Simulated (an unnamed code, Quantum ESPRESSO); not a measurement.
# 1T-SnSSe, 1 layer: the dipole at a withheld member of a series

**Set-up.** Quantum ESPRESSO 7.5, PBE, PseudoDojo fully relativistic norm-conserving. Cell and atoms are relaxed without a field with a D3(BJ) correction and then held. Sawtooth field with dipole correction, 17 Å of vacuum in the starting cell, Fermi-Dirac smearing of 0.002 Ry; bands along a path at each field. Spin-orbit coupling with fully relativistic files. The series steps the field along the normal.

| field along the normal | dipole (e Å) |
| --- | --- |
| 0 V/Å | −0.0214 |
| 0.1 V/Å | 0.0122 |
| 0.2 V/Å | 0.0459 |
| 0.3 V/Å | 0.0795 |

One more run was made and is withheld. What is the dipole at 0.4 V/Å?

By hand: The rows at 0.2 V/Å and 0.3 V/Å give a slope of (0.0795 − (0.0459))/(0.3 − (0.2)) = 0.336, so a straight line gives 0.1131 e Å. A parabola through these and the row at 0.1 V/Å gives 0.1130 e Å.

What the calculation gave: 0.1134 e Å. The line misses by −0.0003 and the parabola by −0.0004 e Å. Both misses are under 5 % of the step from the nearer row.

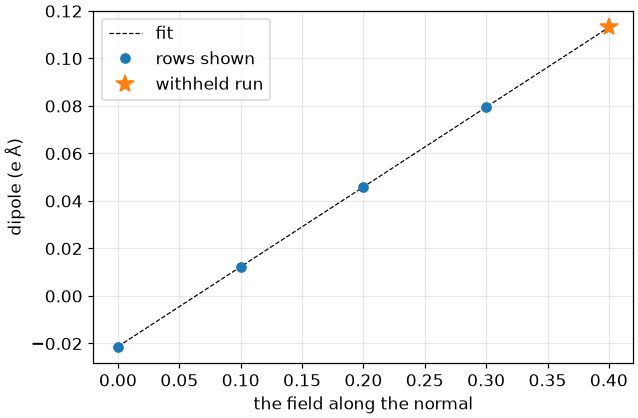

The rows shown, the fit and the withheld run.

Caveats: Ions are held; semilocal gaps are too small; in strong fields empty levels can belong to the vacuum; one stacking. Members without a usable value, or on the other side of zero field or charge, are not listed.

Wall times in the study that this comes from, which may hold more runs than are used here (SnSeS, 3 atoms), all on 4 MPI ranks of Arm Neoverse V1, shared host:

| program | run | level | k-mesh | cutoff | runs | wall time |
| --- | --- | --- | --- | --- | --- | --- |
| Quantum ESPRESSO's pw.x | SCF | PBE, spin-orbit | 6×6×1 | 78 Ry | 7 | 2.6 to 3.2 min each |
| Quantum ESPRESSO's pp.x | post-processing | PBE | – | – | 7 | 1 s each |
| Quantum ESPRESSO's pw.x | bands at fixed density | PBE, spin-orbit | – | 78 Ry | 7 | 2.6 to 2.7 min each |

Each time is that of one step. Some steps read the files of earlier runs, which need not all be listed here.
